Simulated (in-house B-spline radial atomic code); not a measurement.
System: Md⁹¹⁺ in [He] 2s2 2p6. All runs are linear response, scalar-relativistic (spin-free X2C), without spin-orbit coupling, computed with an in-house B-spline radial code. Wanted, and plotted below: the lowest ¹P (full response) and ³P (Tamm-Dancoff) excitations, 2p→3s, by BLYP, CAM-B3LYP, LC-wPBE, PBE, PBEsol and TDHF, with each method's ionisation threshold.

The ¹P energy runs from 16.95 keV (BLYP) to 17.06 keV (TDHF), the ³P energy from 16.92 keV (BLYP) to 17.04 keV (TDHF). The gap between the two (full singlet less Tamm-Dancoff triplet) is smallest for PBEsol (19.9 eV) and largest for BLYP (28.9 eV). The thresholds spread from 32.52 keV to 32.78 keV. Spin-orbit splitting, absent here, is large and would split and mix these terms.

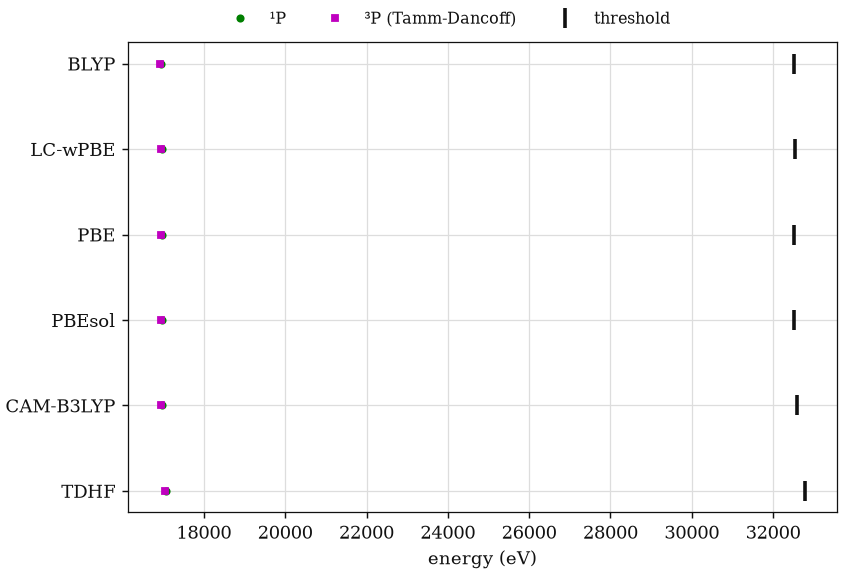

Timing: 6 timed runs behind this needed 0.3 to 0.6 s of wall time each (median 0.35 s), on one thread of Arm Neoverse N1. The hosts were shared, so the times are rough.
